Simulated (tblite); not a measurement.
Geometry relaxation of C₄H₅Si (charge +1) (part 1 of 3)

The run: geometry relaxation of C₄H₅Si, charge +1, SMILES C=[Si+]C#CC. Method and program: GFN2-xTB geometry optimisation, gas phase (tblite 0.8.0).

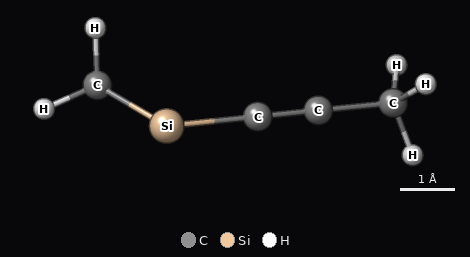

**Figure 1.** The starting structure (ball-and-stick view, seen at a tilt). Bond lengths as drawn: C–C 1.20 to 1.46 Å, C–H 1.09 to 1.11 Å and C–Si 1.78 to 1.80 Å.

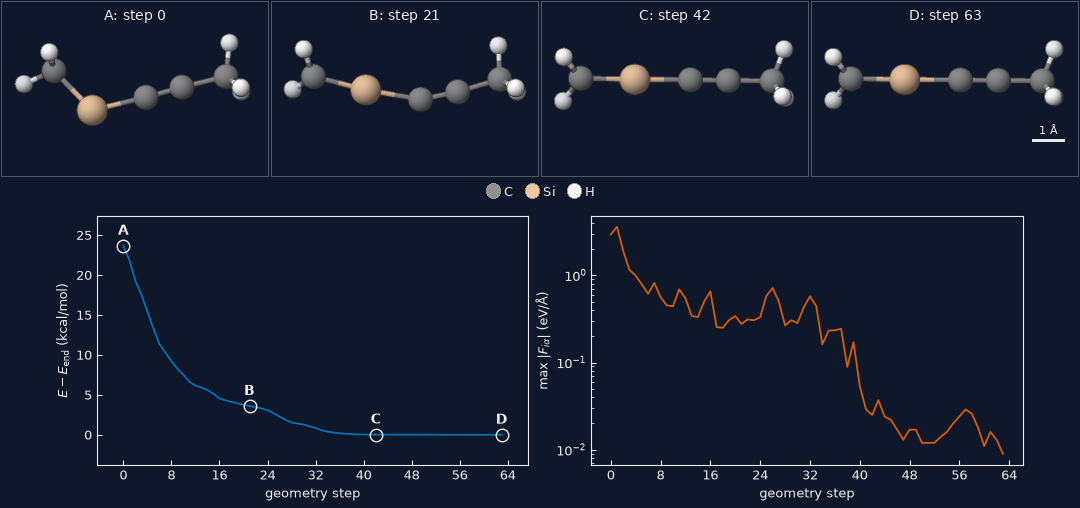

**Figure 2.** Frames of the relaxation (ball-and-stick view, seen at a tilt) above the curves, on which the letters mark them (steps are counted from 0).

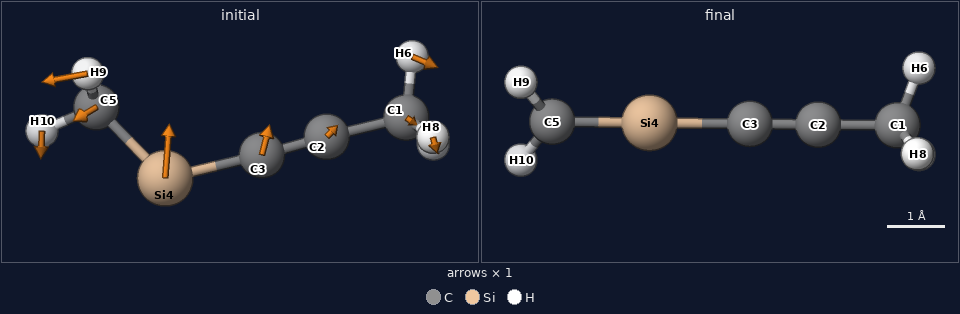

**Figure 3.** Before (left) and after (right) the relaxation, at one scale (ball-and-stick view, seen at a tilt). The orange arrows give the displacements, at true length. The energy falls by 23.7 kcal/mol in 63 geometry steps. Largest force component: 2.9 eV/Å at the start, 0.009 eV/Å at the end. The largest move after the best rigid fit is that of Si4, 1.00 Å. By element the largest moves are Si 1.00 Å, H 0.85 Å, C 0.58 Å. Distances before and after: Si4–C5 1.803 → 1.737 Å, C1–C2 1.462 → 1.415 Å, C5–H10 1.106 → 1.082 Å, C2–C3 1.203 → 1.221 Å. Among the angles that change: C3–Si4–C5 120.2° → 179.8°, Si4–C5–H9 108.3° → 121.1°, H9–C5–H10 108.9° → 117.6°. (Atoms are counted from 1 in the order of the input.)

The input that produced these results follows, with the program's output.

Input:
```
{"job": {"kind": "relax", "xc": "GFN2-xTB", "basis": "xTB"}, "charge": 1, "multiplicity": 1}
C      3.748300    -0.209800    -0.122100
C      2.319100     0.013000     0.089700
C      1.147400     0.165100     0.316000
Si    -0.591400     0.434100     0.556200
C     -1.382800     1.905100    -0.121900
H      4.185400     0.682400    -0.581200
H      3.873700    -1.057300    -0.804500
H      4.254800    -0.425500     0.836800
H     -1.153200     2.755300     0.536300
H     -2.480900     1.802300    -0.204000
```

The first line tells a small driver script what to run in tblite; the rest is the geometry in Å.

Command:
```bash
OMP_NUM_THREADS=1 python <driver script> task.json out
```

Log:
```
step      E/eV     max force
  0    -333.19710    3.030
  1    -333.27545    3.769
  2    -333.38805    1.948
  3    -333.46300    1.197
  4    -333.55518    1.019
  5    -333.64577    1.127
  6    -333.73087    0.875
  7    -333.77785    0.830
  8    -333.82419    0.588
  9    -333.86524    0.521
 10    -333.89768    0.516
 11    -333.93615    0.755
 12    -333.95624    0.614
 13    -333.96700    0.464
 14    -333.98002    0.374
 15    -334.00047    0.504
 16    -334.02561    0.707
 17    -334.03604    0.407
 18    -334.04492    0.324
 19    -334.05254    0.382
 20    -334.06079    0.361
 21    -334.06720    0.280
 22    -334.07307    0.323
 23    -334.07984    0.321
 24    -334.08955    0.348
 25    -334.10544    0.583
 26    -334.12464    0.714
 27    -334.14260    0.503
 28    -334.15635    0.275
 29    -334.16211    0.319
 30    -334.16764    0.333
 31    -334.17698    0.438
 32    -334.18605    0.588
 33    -334.19869    0.452
 34    -334.20537    0.207
 35    -334.21129    0.261
 36    -334.21503    0.291
 37    -334.21758    0.290
 38    -334.21935    0.108
 39    -334.22102    0.190
 40    -334.22176    0.065
 41    -334.22212    0.037
 42    -334.22222    0.029
 43    -334.22235    0.037
 44    -334.22244    0.028
 45    -334.22254    0.029
 46    -334.22261    0.021
 47    -334.22266    0.019
 48    -334.22270    0.017
 49    -334.22274    0.017
 50    -334.22277    0.017
 51    -334.22279    0.019
 52    -334.22282    0.019
 53    -334.22285    0.018
 54    -334.22288    0.019
 55    -334.22293    0.025
 56    -334.22299    0.031
 57    -334.22308    0.034
 58    -334.22318    0.029
 59    -334.22327    0.023
 60    -334.22332    0.015
 61    -334.22335    0.017
 62    -334.22338    0.013
 63    -334.22339    0.009
```

Trajectory as extended XYZ (Å, eV, eV/Å), 64 frames, from step=0 to step=63:
```
10
Properties=species:S:1:pos:R:3:forces:R:3 step=0 energy=-333.19710
C     3.7483   -0.2098   -0.1221   -1.1110   0.2730   0.2620
C     2.3191    0.0130    0.0897    2.9370  -0.7030  -0.2430
C     1.1474    0.1651    0.3160   -0.5650  -0.5340   0.2720
Si   -0.5914    0.4341    0.5562   -0.3190   1.6980  -0.7670
C    -1.3828    1.9051   -0.1219   -0.8630  -1.1520   1.4130
H     4.1854    0.6824   -0.5812   -0.0320  -0.1450   0.1060
H     3.8737   -1.0573   -0.8045   -0.0260   0.1300   0.1380
H     4.2548   -0.4255    0.8368   -0.3180   0.1240  -0.4340
H    -1.1532    2.7553    0.5363   -0.0770  -0.0250  -0.3050
H    -2.4809    1.8023   -0.2040    0.3730   0.3340  -0.4410
10
Properties=species:S:1:pos:R:3:forces:R:3 step=1 energy=-333.27545
C     3.7324   -0.2059   -0.1183    0.6090  -0.0520  -0.1370
C     2.3611    0.0029    0.0862   -3.3530   0.1560   0.8490
C     1.1393    0.1575    0.3198    3.5880  -1.0370  -0.5090
Si   -0.5960    0.4584    0.5452    0.5110   0.6500  -0.3580
C    -1.3951    1.8886   -0.1017   -0.9340  -0.0140   0.8950
H     4.1849    0.6804   -0.5796   -0.0240  -0.1230   0.0900
H     3.8733   -1.0555   -0.8025   -0.0070   0.1540   0.1480
H     4.2502   -0.4237    0.8306   -0.2030   0.0860  -0.2820
H    -1.1543    2.7549    0.5320   -0.1060  -0.0660  -0.2850
H    -2.4756    1.8071   -0.2103   -0.0810   0.2470  -0.4100
10
Properties=species:S:1:pos:R:3:forces:R:3 step=2 energy=-333.38805
C     3.7284   -0.2040   -0.1173    0.6280  -0.1140  -0.2520
C     2.3543   -0.0019    0.0925   -0.1080  -0.1960   0.1950
C     1.1700    0.1423    0.3172   -0.6640  -0.4320   0.2310
Si   -0.5938    0.4803    0.5347    1.9030  -0.4090  -0.0840
C    -1.4123    1.8780   -0.0800   -0.8550   0.8240   0.4280
H     4.1844    0.6778   -0.5778   -0.0500  -0.0530   0.0670
H     3.8730   -1.0527   -0.7998   -0.0260   0.1300   0.1230
H     4.2453   -0.4217    0.8239   -0.1160   0.0510  -0.1000
H    -1.1560    2.7540    0.5264   -0.1220   0.0270  -0.1980
H    -2.4730    1.8126   -0.2184   -0.5900   0.1740  -0.4100
10
Properties=species:S:1:pos:R:3:forces:R:3 step=3 energy=-333.46300
C     3.7353   -0.2046   -0.1204    0.0290  -0.0350  -0.0980
C     2.3510   -0.0072    0.0980    1.1540  -0.3090  -0.0780
C     1.1737    0.1291    0.3196   -0.8910  -0.4360   0.3090
Si   -0.5654    0.4847    0.5285    0.7010   0.3940  -0.2770
C    -1.4326    1.8848   -0.0636   -0.1070  -0.0940   0.4390
H     4.1834    0.6759   -0.5759    0.0130   0.0890  -0.0140
H     3.8725   -1.0496   -0.7967    0.0230  -0.0330  -0.0200
H     4.2413   -0.4201    0.8193    0.0170   0.0050   0.0660
H    -1.1586    2.7540    0.5209   -0.1030   0.3140   0.0260
H    -2.4803    1.8177   -0.2281   -0.8350   0.1050  -0.3530
10
Properties=species:S:1:pos:R:3:forces:R:3 step=4 energy=-333.55518
C     3.7417   -0.2052   -0.1253   -0.1230  -0.0110   0.0430
C     2.3625   -0.0214    0.1067    0.9890  -0.1920  -0.1540
C     1.1821    0.0959    0.3262   -0.1470  -0.5970   0.2390
Si   -0.5206    0.5116    0.5098   -0.3940   0.7110  -0.2360
C    -1.4651    1.8829   -0.0243   -0.0370  -0.3750   0.1100
H     4.1825    0.6745   -0.5734    0.0870   0.2570  -0.1210
H     3.8724   -1.0457   -0.7926    0.1150  -0.2690  -0.2340
H     4.2350   -0.4171    0.8123    0.2410  -0.0660   0.2950
H    -1.1646    2.7608    0.5128   -0.1160   0.5470   0.2160
H    -2.5054    1.8283   -0.2506   -0.6150  -0.0060  -0.1580
10
Properties=species:S:1:pos:R:3:forces:R:3 step=5 energy=-333.64577
C     3.7496   -0.2060   -0.1304    0.1900  -0.0800   0.0740
C     2.3849   -0.0415    0.1166    0.3230   0.0000  -0.1560
C     1.2003    0.0411    0.3374    0.0080  -0.6290   0.2620
Si   -0.4723    0.5571    0.4827   -0.7830   0.7590  -0.2830
C    -1.5139    1.8771    0.0263   -0.0350  -0.1620  -0.0290
H     4.1830    0.6775   -0.5724    0.1180   0.3050  -0.1710
H     3.8746   -1.0461   -0.7920    0.2180  -0.3780  -0.3510
H     4.2316   -0.4147    0.8086    0.4500  -0.1180   0.4180
H    -1.1746    2.7785    0.5058   -0.2590   0.4310   0.1500
H    -2.5429    1.8418   -0.2811   -0.2310  -0.1280   0.0860
10
Properties=species:S:1:pos:R:3:forces:R:3 step=6 energy=-333.73087
C     3.7687   -0.2096   -0.1363    0.3300  -0.1600   0.1170
C     2.4120   -0.0659    0.1273   -0.5010   0.1590  -0.1130
C     1.2203   -0.0404    0.3575   -0.2120  -0.3400   0.2660
Si   -0.4191    0.6260    0.4426   -0.5200   0.5270  -0.4670
C    -1.5799    1.8730    0.0911   -0.0410   0.1560   0.0080
H     4.1855    0.6861   -0.5740    0.1190   0.2050  -0.1560
H     3.8821   -1.0529   -0.7975    0.3370  -0.3230  -0.3390
H     4.2362   -0.4138    0.8112    0.6130  -0.1390   0.3660
H    -1.1937    2.8060    0.4971   -0.4860   0.1510  -0.0380
H    -2.5918    1.8562   -0.3175    0.3610  -0.2370   0.3540
10
Properties=species:S:1:pos:R:3:forces:R:3 step=7 energy=-333.77785
C     3.7862   -0.2149   -0.1382    0.0930  -0.1640   0.1700
C     2.4222   -0.0792    0.1320   -0.8170   0.1290  -0.0680
C     1.2247   -0.0965    0.3753   -0.1880   0.0750   0.1350
Si   -0.3900    0.6769    0.4087   -0.1360   0.1470  -0.5220
C    -1.6222    1.8742    0.1328    0.0180   0.2990   0.0790
H     4.1891    0.6946   -0.5775    0.0600  -0.0190  -0.0590
H     3.8926   -1.0623   -0.8063    0.3690  -0.1230  -0.1820
H     4.2495   -0.4154    0.8187    0.5760  -0.1070   0.1410
H    -1.2145    2.8258    0.4907   -0.5940   0.0320  -0.1210
H    -2.6173    1.8614   -0.3346    0.6190  -0.2680   0.4260
10
Properties=species:S:1:pos:R:3:forces:R:3 step=8 energy=-333.82419
C     3.7938   -0.2203   -0.1349   -0.1700  -0.1220   0.1550
C     2.4151   -0.0803    0.1296   -0.5610  -0.0030  -0.0340
C     1.2158   -0.1133    0.3858    0.0000   0.2500  -0.0100
Si   -0.3897    0.6975    0.3875    0.3410  -0.2600  -0.4030
C    -1.6314    1.8799    0.1438   -0.1050   0.4300   0.0830
H     4.1922    0.6992   -0.5812   -0.0440  -0.2730   0.0830
H     3.9045   -1.0704   -0.8153    0.3040   0.1290   0.0580
H     4.2687   -0.4191    0.8275    0.3580  -0.0450  -0.1540
H    -1.2340    2.8356    0.4884   -0.5260   0.1420  -0.0760
H    -2.6147    1.8560   -0.3296    0.4040  -0.2480   0.2970
10
Properties=species:S:1:pos:R:3:forces:R:3 step=9 energy=-333.86524
C     3.7951   -0.2276   -0.1282   -0.2250  -0.0640   0.0680
C     2.4037   -0.0820    0.1254   -0.0040  -0.1430  -0.0180
C     1.2070   -0.1239    0.3954   -0.0050   0.3110  -0.1090
Si   -0.3864    0.7123    0.3601    0.3160  -0.2180  -0.2960
C    -1.6403    1.8918    0.1541    0.2120   0.1490   0.1880
H     4.1942    0.6981   -0.5830   -0.1550  -0.4520   0.2080
H     3.9218   -1.0756   -0.8226    0.1870   0.3120   0.2690
H     4.2939   -0.4236    0.8328    0.0850   0.0080  -0.3830
H    -1.2622    2.8499    0.4863   -0.3910   0.3280   0.0080
H    -2.6065    1.8454   -0.3189   -0.0200  -0.2310   0.0640
10
Properties=species:S:1:pos:R:3:forces:R:3 step=10 energy=-333.89768
C     3.7938   -0.2347   -0.1219   -0.2320  -0.0290   0.0210
C     2.3949   -0.0863    0.1220    0.4410  -0.2370  -0.0030
C     1.2010   -0.1300    0.4018   -0.0610   0.3140  -0.1790
Si   -0.3800    0.7247    0.3313    0.2420  -0.1170  -0.1690
C    -1.6437    1.9023    0.1679    0.2270  -0.0690   0.1570
H     4.1931    0.6896   -0.5808   -0.1870  -0.4110   0.2260
H     3.9395   -1.0749   -0.8241    0.0850   0.3020   0.3180
H     4.3161   -0.4272    0.8307   -0.0980   0.0240  -0.4150
H    -1.2926    2.8686    0.4847   -0.2590   0.4400   0.0730
H    -2.6017    1.8327   -0.3101   -0.1580  -0.2170  -0.0300
10
Properties=species:S:1:pos:R:3:forces:R:3 step=11 energy=-333.93615
C     3.7903   -0.2451   -0.1134   -0.1320  -0.0230  -0.0210
C     2.3888   -0.0978    0.1192    0.6900  -0.3030   0.0520
C     1.1968   -0.1372    0.4069   -0.0860   0.3170  -0.2790
Si   -0.3645    0.7443    0.2872    0.0140   0.1330   0.0150
C    -1.6498    1.9142    0.1933    0.2570  -0.2270   0.1060
H     4.1882    0.6714   -0.5737   -0.1650  -0.1630   0.1520
H     3.9648   -1.0691   -0.8204   -0.0330   0.1220   0.2350
H     4.3436   -0.4316    0.8201   -0.2400   0.0080  -0.2670
H    -1.3394    2.9033    0.4830   -0.1530   0.3280   0.0690
H    -2.5984    1.8123   -0.3005   -0.1520  -0.1910  -0.0620
10
Properties=species:S:1:pos:R:3:forces:R:3 step=12 energy=-333.95624
C     3.7849   -0.2509   -0.1088   -0.0020  -0.0330  -0.0330
C     2.3892   -0.1065    0.1189    0.5430  -0.2710   0.0920
C     1.1958   -0.1258    0.4007    0.0460   0.1680  -0.2850
Si   -0.3606    0.7486    0.2687    0.0050   0.2270   0.1030
C    -1.6425    1.9185    0.2022   -0.0280  -0.0430   0.0240
H     4.1818    0.6570   -0.5665   -0.0980   0.1210   0.0320
H     3.9769   -1.0623   -0.8128   -0.0690  -0.1180   0.0550
H     4.3527   -0.4337    0.8082   -0.2080  -0.0340  -0.0070
H    -1.3657    2.9238    0.4834   -0.0990   0.1470   0.0450
H    -2.5923    1.7961   -0.2924   -0.0900  -0.1640  -0.0250
10
Properties=species:S:1:pos:R:3:forces:R:3 step=13 energy=-333.96700
C     3.7862   -0.2566   -0.1072    0.1620  -0.0420  -0.0630
C     2.3991   -0.1222    0.1235    0.1160  -0.1900   0.1230
C     1.2020   -0.1337    0.3961   -0.0390   0.3110  -0.3420
Si   -0.3429    0.7709    0.2470   -0.1290   0.3100   0.1800
C    -1.6552    1.9218    0.2251    0.0920  -0.1050  -0.0270
H     4.1766    0.6511   -0.5615   -0.0570   0.2490  -0.0370
H     3.9864   -1.0613   -0.8081   -0.0470  -0.2640  -0.0810
H     4.3573   -0.4356    0.8004   -0.0900  -0.0730   0.1990
H    -1.3911    2.9447    0.4811   -0.1150  -0.0660  -0.0120
H    -2.5979    1.7856   -0.2948    0.1070  -0.1310   0.0600
10
Properties=species:S:1:pos:R:3:forces:R:3 step=14 energy=-333.98002
C     3.7860   -0.2584   -0.1080    0.2550  -0.0460  -0.0730
C     2.4058   -0.1302    0.1275   -0.2390  -0.0850   0.1100
C     1.2049   -0.1163    0.3812    0.1380   0.1630  -0.2800
Si   -0.3445    0.7723    0.2520    0.0090   0.2350   0.1450
C    -1.6485    1.9214    0.2229   -0.1680   0.1210  -0.0410
H     4.1714    0.6510   -0.5585   -0.0220   0.2870  -0.0770
H     3.9854   -1.0630   -0.8040   -0.0050  -0.3320  -0.1720
H     4.3511   -0.4371    0.7977    0.0370  -0.0980   0.3290
H    -1.3975    2.9482    0.4821   -0.1070  -0.1240  -0.0150
H    -2.5936    1.7767   -0.2913    0.1030  -0.1210   0.0740
10
Properties=species:S:1:pos:R:3:forces:R:3 step=15 energy=-334.00047
C     3.7927   -0.2635   -0.1103    0.2680  -0.0770  -0.0310
C     2.4160   -0.1475    0.1356   -0.5000   0.0550   0.0310
C     1.2099   -0.0988    0.3582    0.2520   0.0840  -0.2130
Si   -0.3386    0.7900    0.2523    0.1090   0.1340   0.1190
C    -1.6508    1.9241    0.2291   -0.2910   0.2610  -0.0420
H     4.1638    0.6565   -0.5557   -0.0060   0.1790  -0.0680
H     3.9876   -1.0732   -0.8027    0.0480  -0.2670  -0.1730
H     4.3474   -0.4419    0.8008    0.1390  -0.0970   0.3170
H    -1.4163    2.9578    0.4823   -0.1090  -0.1720  -0.0200
H    -2.5914    1.7611   -0.2880    0.0900  -0.0990   0.0810
10
Properties=species:S:1:pos:R:3:forces:R:3 step=16 energy=-334.02561
C     3.8082   -0.2769   -0.1121    0.1370  -0.1070   0.0700
C     2.4290   -0.1791    0.1473   -0.6540   0.2420  -0.1180
C     1.2172   -0.0719    0.3186    0.4640   0.0000  -0.1370
Si   -0.3230    0.8316    0.2428    0.1030   0.0930   0.1130
C    -1.6617    1.9348    0.2467   -0.2640   0.2450  -0.0400
H     4.1500    0.6654   -0.5510    0.0010  -0.0940  -0.0040
H     3.9994   -1.0947   -0.8036    0.0960  -0.0660  -0.0780
H     4.3518   -0.4530    0.8103    0.1790  -0.0660   0.1470
H    -1.4628    2.9805    0.4819   -0.0880  -0.1990  -0.0200
H    -2.5877    1.7280   -0.2792    0.0280  -0.0490   0.0670
10
Properties=species:S:1:pos:R:3:forces:R:3 step=17 energy=-334.03604
C     3.8152   -0.2858   -0.1102    0.0250  -0.1080   0.0950
C     2.4303   -0.1911    0.1487   -0.2550   0.2450  -0.2020
C     1.2210   -0.0591    0.3002    0.2220   0.0330  -0.0840
Si   -0.3151    0.8549    0.2351    0.0700   0.1020   0.1280
C    -1.6686    1.9432    0.2559   -0.1580   0.0990  -0.0430
H     4.1433    0.6658   -0.5483    0.0070  -0.2130   0.0360
H     4.0095   -1.1049   -0.8051    0.0810   0.0430   0.0070
H     4.3605   -0.4598    0.8159    0.1140  -0.0440   0.0280
H    -1.4909    2.9920    0.4816   -0.0610  -0.1310  -0.0050
H    -2.5848    1.7095   -0.2722   -0.0450  -0.0260   0.0380
```

Timing: the GFN2-xTB geometry optimisation behind this (10 atoms in its input) took 0.21 s (wall time) on one thread of Arm Neoverse V2. The host was shared, so the time is rough.
